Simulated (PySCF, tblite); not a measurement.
# C₃H₆O₂: Lewis adducts, NMR shifts, part 2 of 4

tblite 0.8.0 and PySCF 2.14.0. Atoms count from 0.

## Step 8: Vibrational analysis with GFN2-xTB

The job: settings as JSON, then the geometry in Å.

```
{"job": {"kind": "ir", "xc": "GFN2-xTB", "basis": "xTB"}, "charge": -1, "multiplicity": 1}
C     -1.412366     0.614010     0.000624
C     -0.411365    -0.542019     0.146887
O      0.718534    -0.198707     0.866121
C      1.925613     0.096263    -0.067205
O      1.899142    -0.482552    -1.191086
H     -0.931617     1.442034    -0.514109
H     -1.740661     0.958289     0.981398
H     -2.281803     0.292631    -0.573797
H     -0.070466    -0.867249    -0.855374
H     -0.908837    -1.391205     0.648023
H      2.758203    -0.188324     0.647959
H      1.914693     1.241885    -0.090302
```

Log:

```text
mode    cm-1     km/mol
  1      79.0      3.52
  2      91.4     13.71
  3     192.1      2.55
  4     322.6      7.47
  5     405.0      6.63
  6     539.6    189.63
  7     644.3    143.40
  8     824.3      1.07
  9     921.6     17.04
 10    1044.9     23.17
 11    1067.1     78.90
 12    1117.5    110.75
 13    1155.3     37.79
 14    1241.7     13.06
 15    1269.4     28.97
 16    1329.8     88.94
 17    1344.9     55.42
 18    1371.7     15.78
 19    1394.7    268.01
 20    1457.0     32.55
 21    1495.1      1.77
 22    1510.1      0.18
 23    1531.4    214.80
 24    2220.9    555.22
 25    2458.3    442.22
 26    2769.0     23.49
 27    2798.5    192.28
 28    2982.0    105.30
 29    2995.1     71.89
 30    3037.3     39.44
ZPE 248.893  H(298)-E 267.833  G(298)-E 171.493 kJ/mol  S 323.12 J/(mol K)
```

The strongest bands and the atoms that carry them (share of the mass-weighted mode):

| cm⁻¹ | km/mol | atoms |
| --- | --- | --- |
| 540 | 189.6 | O2 61 %, C3 16 % |
| 644 | 143.4 | C3 59 %, O4 20 % |
| 1118 | 110.8 | C1 40 %, O2 16 %, H9 11 % |
| 1395 | 268.0 | C3 32 %, O4 32 % |
| 1531 | 214.8 | H11 43 %, H10 39 %, C3 15 % |
| 2221 | 555.2 | H11 73 %, H10 20 % |
| 2458 | 442.2 | H10 75 %, H11 22 % |
| 2798 | 192.3 | H9 85 %, H8 10 % |

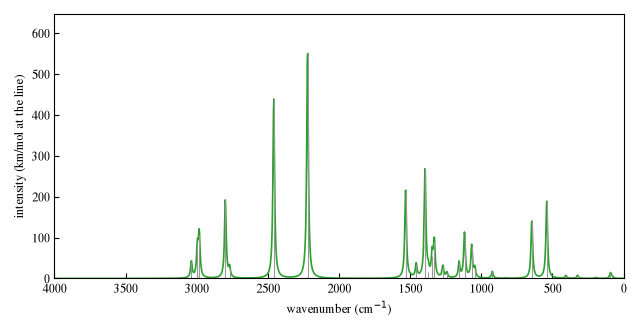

The infrared spectrum from these modes, unscaled. Lines are broadened to a width of 14 cm⁻¹ (Lorentzian).

## Step 9: Relaxing the molecule at PBE0-D3(BJ)/ma-def2-SVP

This step treats C₃H₇O₂−, `CCOC[O-]`.

Settings changed since step 8:

```diff
@@ -1,2 +1,2 @@
-{"job": {"kind": "ir", "xc": "GFN2-xTB", "basis": "xTB"}, "charge": -1, "multiplicity": 1}
+{"job": {"xc": "PBE0", "basis": "ma-def2-SVP", "d3": "d3bj", "grid": 1, "kind": "geom"}, "charge": -1, "multiplicity": 1}
 C     -1.412366     0.614010     0.000624
```

Log:

```text
step   0  E = -268.48451352  max force = 0.018447
step   1  E = -268.48631780  max force = 0.003762
step   2  E = -268.48559846  max force = 0.004825
step   3  E = -268.48641511  max force = 0.001688
step   4  E = -268.48647643  max force = 0.004030
step   5  E = -268.48653768  max force = 0.001131
step   6  E = -268.48655484  max force = 0.000386
step   7  E = -268.48655725  max force = 0.000160
optimisation converged
```

It took 41 s on 1 thread of Intel Xeon Platinum 8259CL at 2.50GHz, shared host; peak memory 0.54 GiB.

Along the way: (the energy doesn't fall at every step)

| step | energy from step 0 (eV) | largest force component (eV/Å) |
| --- | --- | --- |
| 0 | 0.0000 | 0.9486 |
| 1 | -0.0491 | 0.1934 |
| 2 | -0.0295 | 0.2481 |
| 3 | -0.0517 | 0.0868 |
| 4 | -0.0534 | 0.2072 |
| 5 | -0.0551 | 0.0582 |
| 6 | -0.0555 | 0.0198 |
| 7 | -0.0556 | 0.0082 |

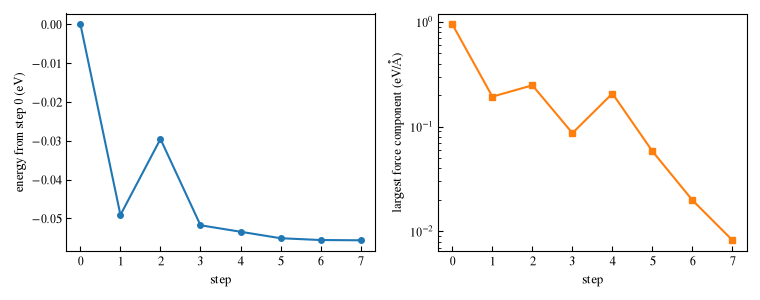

Energy and largest force along the relaxation.

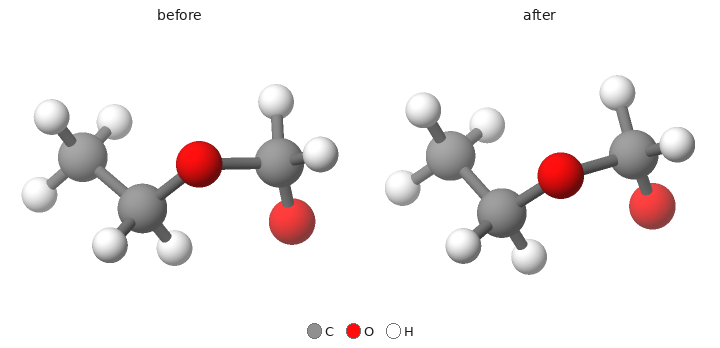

Before and after, at one scale.

Close pairs (by a distance rule), those that changed most:

| bond | before (Å) | after (Å) | change (Å) |
| --- | --- | --- | --- |
| C3–O4 | 1.264 | 1.285 | +0.020 |
| O2–C3 | 1.554 | 1.537 | -0.017 |
| C0–H7 | 1.090 | 1.105 | +0.015 |
| C0–H5 | 1.087 | 1.101 | +0.014 |
| C0–H6 | 1.090 | 1.103 | +0.013 |
| C0–C1 | 1.536 | 1.528 | -0.008 |
| C3–H11 | 1.146 | 1.140 | -0.006 |
| C1–H9 | 1.104 | 1.110 | +0.005 |

The end geometry stands in the next job.

| at the end point | value |
| --- | --- |
| point group (found at 0.08 Å tolerance) | C1 |
| rotational constants (GHz, main isotopes) | 9.512, 3.374, 3.042 |

## Step 10: Harmonic vibrations (C3H7O2−): PBE0-D3(BJ)/ma-def2-SVP

The job: settings as JSON, then the geometry in Å.

```
{"job": {"xc": "PBE0", "basis": "ma-def2-SVP", "d3": "d3bj", "grid": 2, "kind": "hessian"}, "charge": -1, "multiplicity": 1}
C     -1.283705     0.597590    -0.043767
C     -0.428342    -0.657683     0.121481
O      0.733933    -0.446320     0.842580
C      1.849362     0.185619    -0.005705
O      1.913202    -0.229674    -1.219781
H     -0.734836     1.357373    -0.621879
H     -1.541256     1.033673     0.936516
H     -2.221742     0.370255    -0.582589
H     -0.173235    -1.048843    -0.884912
H     -1.018230    -1.434268     0.650754
H      2.719129    -0.055924     0.675887
H      1.644123     1.299154     0.128533
```

Log:

```text
coarse grid: 9776 points
cycle   1  E = -268.2273744655  dE =  4.222e-01  |g| = 9.692e-01  |ddm| = 3.410e+00
cycle   2  E = -265.1740346382  dE =  3.053e+00  |g| = 2.954e+00  |ddm| = 3.272e+02
cycle   3  E = -268.3547876096  dE = -3.181e+00  |g| = 5.790e-01  |ddm| = 3.268e+02
cycle   4  E = -268.4254732798  dE = -7.069e-02  |g| = 2.277e-01  |ddm| = 9.229e-01
cycle   5  E = -268.4339494587  dE = -8.476e-03  |g| = 1.019e-01  |ddm| = 3.816e-01
cycle   6  E = -268.4360126998  dE = -2.063e-03  |g| = 2.250e-02  |ddm| = 1.277e-01
cycle   7  E = -268.4361216310  dE = -1.089e-04  |g| = 4.112e-03  |ddm| = 3.203e-02
cycle   8  E = -268.4361253996  dE = -3.769e-06  |g| = 1.312e-03  |ddm| = 9.375e-03
final grid: 93648 points
cycle   9  E = -268.4865142748  dE = -1.274e-05  |g| = 1.172e-02  |ddm| = 4.211e-02
cycle  10  E = -268.4864765399  dE =  3.773e-05  |g| = 1.837e-02  |ddm| = 3.078e-02
cycle  11  E = -268.4865408446  dE = -6.430e-05  |g| = 1.224e-03  |ddm| = 2.111e-02
cycle  12  E = -268.4865411999  dE = -3.553e-07  |g| = 2.071e-04  |ddm| = 2.034e-03
cycle  13  E = -268.4865412043  dE = -4.431e-09  |g| = 1.521e-04  |ddm| = 4.520e-04
cycle  14  E = -268.4865412088  dE = -4.450e-09  |g| = 1.952e-05  |ddm| = 1.885e-04
cycle  15  E = -268.4865412089  dE = -8.163e-11  |g| = 2.764e-06  |ddm| = 4.750e-05
converged SCF energy = -268.4865412089

mode    cm-1
  1      65.3
  2     150.9
  3     231.1
  4     312.0
  5     436.4
  6     524.0
  7     716.9
  8     787.8
  9     895.4
 10    1068.8
 11    1119.0
 12    1163.5
 13    1173.3
 14    1234.6
 15    1308.3
 16    1338.0
 17    1358.2
 18    1373.0
 19    1406.3
 20    1443.7
 21    1444.3
 22    1468.8
 23    1523.1
 24    2611.3
 25    2728.1
 26    2974.7
 27    3019.5
 28    3026.1
 29    3106.1
 30    3139.6
ZPE 258.084  H(298)-E 276.561  G(298)-E 181.392 kJ/mol  S 319.20 J/(mol K)
```

Run time: 3.8 min. Hardware: 1 thread of Intel Xeon Platinum 8259CL at 2.50GHz, shared host; peak memory 1.9 GiB.

Zero-point energy 258.08 kJ/mol (xTB gave 248.89).

## Step 11: Single point (C₃H₇O₂−): wB97X-D3(BJ)/ma-def2-TZVP

Geometry: PBE0-D3(BJ)/ma-def2-SVP.

Settings changed since step 10:

```diff
@@ -1,2 +1,2 @@
-{"job": {"xc": "PBE0", "basis": "ma-def2-SVP", "d3": "d3bj", "grid": 2, "kind": "hessian"}, "charge": -1, "multiplicity": 1}
+{"job": {"kind": "sp", "xc": "wB97X", "basis": "ma-def2-TZVP", "d3": "d3bj", "grid": 2}, "charge": -1, "multiplicity": 1}
 C     -1.283705     0.597590    -0.043767
```

Log:

```text
coarse grid: 9776 points
cycle   1  E = -268.9509297170  dE =  5.450e-01  |g| = 1.060e+00  |ddm| = 2.297e+00
cycle   2  E = -268.8192324755  dE =  1.317e-01  |g| = 1.414e+00  |ddm| = 5.257e+00
cycle   3  E = -269.1731176702  dE = -3.539e-01  |g| = 1.054e-01  |ddm| = 4.367e+00
cycle   4  E = -269.1743529047  dE = -1.235e-03  |g| = 7.677e-02  |ddm| = 1.561e-01
cycle   5  E = -269.1753432133  dE = -9.903e-04  |g| = 1.040e-02  |ddm| = 1.102e-01
cycle   6  E = -269.1753693775  dE = -2.616e-05  |g| = 3.604e-03  |ddm| = 4.423e-02
cycle   7  E = -269.1753730555  dE = -3.678e-06  |g| = 6.605e-04  |ddm| = 1.359e-02
final grid: 93648 points
cycle   8  E = -269.1716494376  dE = -4.203e-05  |g| = 6.342e-03  |ddm| = 4.375e-02
cycle   9  E = -269.1716481501  dE =  1.287e-06  |g| = 7.014e-03  |ddm| = 8.770e-03
cycle  10  E = -269.1716559401  dE = -7.790e-06  |g| = 3.706e-04  |ddm| = 4.354e-03
cycle  11  E = -269.1716559737  dE = -3.355e-08  |g| = 2.077e-04  |ddm| = 1.098e-03
cycle  12  E = -269.1716559838  dE = -1.015e-08  |g| = 5.746e-05  |ddm| = 3.218e-04
cycle  13  E = -269.1716559848  dE = -9.620e-10  |g| = 3.349e-05  |ddm| = 1.843e-04
converged SCF energy = -269.1716559848
```

Wall time 11 s (1 thread of Intel Xeon Platinum 8259CL at 2.50GHz, shared host); peak memory 0.94 GiB.

## Step 12: Single point (C3H7O2−): wB97X-D3(BJ)/ma-def2-TZVP in dichloromethane

Geometry: PBE0-D3(BJ)/ma-def2-SVP.

Settings changed since step 11:

```diff
@@ -1,2 +1,2 @@
-{"job": {"kind": "sp", "xc": "wB97X", "basis": "ma-def2-TZVP", "d3": "d3bj", "grid": 2}, "charge": -1, "multiplicity": 1}
+{"job": {"kind": "sp", "xc": "wB97X", "basis": "ma-def2-TZVP", "d3": "d3bj", "grid": 2, "solvent": "dichloromethane"}, "charge": -1, "multiplicity": 1}
 C     -1.283705     0.597590    -0.043767
```

Log:

```text
final grid: 93648 points
cycle   1  E = -269.2627330879  dE = -2.965e-03  |g| = 3.769e-02  |ddm| = 5.674e-01
cycle   2  E = -269.2629799181  dE = -2.468e-04  |g| = 3.716e-02  |ddm| = 1.524e-01
cycle   3  E = -269.2632196232  dE = -2.397e-04  |g| = 6.142e-03  |ddm| = 3.812e-02
cycle   4  E = -269.2632416743  dE = -2.205e-05  |g| = 3.456e-03  |ddm| = 3.666e-02
cycle   5  E = -269.2632458414  dE = -4.167e-06  |g| = 9.341e-04  |ddm| = 1.165e-02
cycle   6  E = -269.2632461763  dE = -3.349e-07  |g| = 4.299e-04  |ddm| = 2.233e-03
cycle   7  E = -269.2632462519  dE = -7.555e-08  |g| = 1.076e-04  |ddm| = 1.026e-03
cycle   8  E = -269.2632462629  dE = -1.110e-08  |g| = 2.000e-05  |ddm| = 5.995e-04
cycle   9  E = -269.2632462634  dE = -4.562e-10  |g| = 7.584e-06  |ddm| = 1.211e-04
converged SCF energy = -269.2632462634
```

Run time: 11 s. Hardware: 1 thread of Intel Xeon Platinum 8259CL at 2.50GHz, shared host; peak memory 1.1 GiB.

## Step 13: Single point (C3H6O2): wB97X-D3(BJ)/ma-def2-TZVP in dichloromethane

Geometry: PBE0-D3(BJ)/ma-def2-SVP.

The job: settings as JSON, then the geometry in Å.

```
{"job": {"kind": "sp", "xc": "wB97X", "basis": "ma-def2-TZVP", "d3": "d3bj", "grid": 2, "solvent": "dichloromethane"}, "charge": 0, "multiplicity": 1}
C     -1.218401     0.628687    -0.057621
C     -0.445473    -0.654922     0.140714
O      0.819177    -0.420667     0.774737
C      1.834388    -0.060562    -0.001748
O      1.796653     0.081006    -1.192772
H     -0.697862     1.301545    -0.753508
H     -1.366591     1.150397     0.899228
H     -2.208661     0.402508    -0.480926
H     -0.271594    -1.165908    -0.818215
H     -0.972061    -1.339752     0.818882
H      2.740467     0.087784     0.620812
```

Log:

```text
final grid: 88272 points
cycle   1  E = -268.5840833767  dE = -5.918e-04  |g| = 2.514e-02  |ddm| = 1.377e-01
cycle   2  E = -268.5840838624  dE = -4.857e-07  |g| = 2.959e-02  |ddm| = 3.647e-02
cycle   3  E = -268.5842273823  dE = -1.435e-04  |g| = 3.225e-03  |ddm| = 1.533e-02
cycle   4  E = -268.5842319947  dE = -4.612e-06  |g| = 2.011e-03  |ddm| = 8.277e-03
cycle   5  E = -268.5842329769  dE = -9.821e-07  |g| = 3.981e-04  |ddm| = 2.406e-03
cycle   6  E = -268.5842330432  dE = -6.636e-08  |g| = 9.291e-05  |ddm| = 7.534e-04
cycle   7  E = -268.5842330491  dE = -5.852e-09  |g| = 3.605e-05  |ddm| = 3.305e-04
converged SCF energy = -268.5842330491
```

It took 8.4 s on 1 thread of Intel Xeon Platinum 8259CL at 2.50GHz, shared host; peak memory 1 GiB.

## Step 14: Optimising the geometry with GFN2-xTB

This step treats C3H7O3−, `CCO[C@@H]([O-])O`.

The job: settings as JSON, then the geometry in Å.

```
{"job": {"kind": "relax", "xc": "GFN2-xTB", "basis": "xTB"}, "charge": -1, "multiplicity": 1}
C     -1.202200     0.622600    -0.062900
C     -0.456200    -0.646300     0.117700
O      0.836600    -0.428300     0.777900
C      1.831900    -0.045900    -0.022300
O      1.793400     0.077200    -1.181400
H     -0.708900     1.299800    -0.762300
H     -1.366200     1.156200     0.888200
H     -2.197200     0.411500    -0.475900
H     -0.262600    -1.172700    -0.819400
H     -0.981400    -1.342400     0.824200
H      2.733600     0.083800     0.613900
O      1.810000     1.392100    -0.011000
H      1.796800     2.366100    -0.000300
```

Log:

```text
step      E/eV     max force
  0    -604.21793   14.417
  1    -606.07763    8.462
  2    -607.13736    4.476
  3    -607.71420    2.401
  4    -607.93569    2.362
  5    -608.21870    2.167
  6    -608.40528    1.814
  7    -608.69146    1.848
  8    -608.82298    1.508
  9    -608.93646    1.763
 10    -609.06252    1.913
 11    -609.18062    1.163
 12    -609.22997    0.730
 13    -609.24755    0.609
 14    -609.25640    0.263
 15    -609.25997    0.191
 16    -609.26682    0.189
 17    -609.26888    0.183
 18    -609.27228    0.137
 19    -609.27432    0.138
 20    -609.27727    0.170
 21    -609.28007    0.153
 22    -609.28336    0.168
 23    -609.28689    0.177
 24    -609.29107    0.214
 25    -609.29529    0.211
 26    -609.29894    0.156
 27    -609.30208    0.132
 28    -609.30433    0.240
 29    -609.30552    0.323
 30    -609.30835    0.123
 31    -609.30982    0.093
 32    -609.31111    0.109
 33    -609.31262    0.156
 34    -609.31498    0.202
 35    -609.31766    0.188
 36    -609.31973    0.117
 37    -609.32087    0.134
 38    -609.32090    0.240
 39    -609.32209    0.067
 40    -609.32252    0.059
 41    -609.32322    0.044
 42    -609.32353    0.044
 43    -609.32389    0.048
 44    -609.32410    0.035
 45    -609.32429    0.032
 46    -609.32444    0.036
 47    -609.32468    0.038
 48    -609.32497    0.041
 49    -609.32529    0.041
 50    -609.32555    0.044
 51    -609.32574    0.047
 52    -609.32593    0.051
 53    -609.32620    0.054
 54    -609.32657    0.054
 55    -609.32708    0.061
 56    -609.32781    0.077
 57    -609.32895    0.096
 58    -609.33064    0.124
 59    -609.33278    0.182
 60    -609.33503    0.155
 61    -609.33648    0.131
 62    -609.33798    0.142
 63    -609.33983    0.163
 64    -609.34102    0.217
 65    -609.34249    0.070
 66    -609.34280    0.136
 67    -609.34305    0.048
 68    -609.34322    0.034
 69    -609.34347    0.044
 70    -609.34381    0.069
 71    -609.34414    0.059
 72    -609.34438    0.034
 73    -609.34456    0.044
 74    -609.34477    0.060
 75    -609.34505    0.060
 76    -609.34538    0.050
 77    -609.34580    0.055
 78    -609.34647    0.078
 79    -609.34762    0.139
 80    -609.34923    0.212
 81    -609.35115    0.235
 82    -609.35258    0.238
 83    -609.35346    0.114
 84    -609.35464    0.065
 85    -609.35514    0.060
 86    -609.35568    0.064
 87    -609.35617    0.062
 88    -609.35652    0.047
 89    -609.35669    0.024
 90    -609.35676    0.019
 91    -609.35679    0.015
 92    -609.35682    0.010
 93    -609.35684    0.011
 94    -609.35688    0.012
 95    -609.35690    0.020
 96    -609.35693    0.021
 97    -609.35698    0.025
 98    -609.35708    0.028
 99    -609.35724    0.027
100    -609.35736    0.031
101    -609.35747    0.027
102    -609.35758    0.025
103    -609.35773    0.027
104    -609.35791    0.026
105    -609.35804    0.027
106    -609.35810    0.026
107    -609.35813    0.024
108    -609.35816    0.015
109    -609.35818    0.010
```

Along the way: (not every step is listed)

| step | energy from step 0 (eV) | largest force (eV/Å) |
| --- | --- | --- |
| 0 | 0.0000 | 14.4168 |
| 1 | -1.8597 | 8.4619 |
| 2 | -2.9194 | 4.4764 |
| 3 | -3.4963 | 2.4014 |
| 4 | -3.7178 | 2.3619 |
| 5 | -4.0008 | 2.1674 |
| 6 | -4.1873 | 1.8136 |
| 7 | -4.4735 | 1.8485 |
| 8 | -4.6051 | 1.5078 |
| 17 | -5.0509 | 0.1828 |
| 26 | -5.0810 | 0.1564 |
| 35 | -5.0997 | 0.1878 |
| 44 | -5.1062 | 0.0348 |
| 53 | -5.1083 | 0.0536 |
| 62 | -5.1200 | 0.1416 |
| 71 | -5.1262 | 0.0593 |
| 80 | -5.1313 | 0.2123 |
| 89 | -5.1388 | 0.0236 |
| 98 | -5.1391 | 0.0276 |
| 104 | -5.1400 | 0.0263 |
| 105 | -5.1401 | 0.0275 |
| 106 | -5.1402 | 0.0262 |
| 107 | -5.1402 | 0.0237 |
| 108 | -5.1402 | 0.0148 |
| 109 | -5.1402 | 0.0100 |

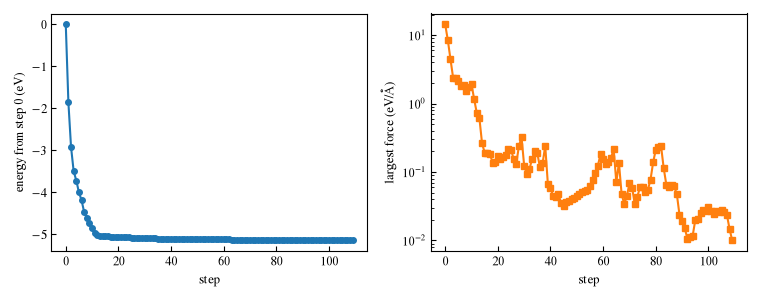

Energy and largest force along the relaxation.

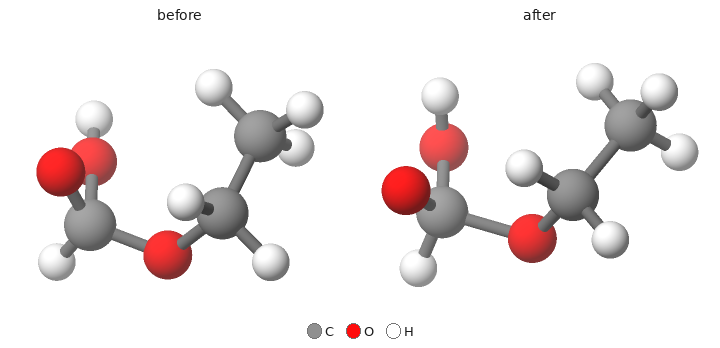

Before and after, at one scale.

Close pairs (by a distance rule), those that changed most:

| bond | before (Å) | after (Å) | change (Å) |
| --- | --- | --- | --- |
| O2–C3 | 1.333 | 1.510 | +0.177 |
| C3–O4 | 1.166 | 1.257 | +0.090 |
| C1–O2 | 1.468 | 1.389 | -0.079 |
| C0–C1 | 1.483 | 1.535 | +0.052 |
| C3–O11 | 1.438 | 1.457 | +0.019 |
| C1–H9 | 1.122 | 1.103 | -0.019 |
| C0–H6 | 1.103 | 1.089 | -0.014 |
| C1–H8 | 1.092 | 1.106 | +0.013 |

The next job starts from the end point, and lists it.

(Continued in part 3 of 4.)
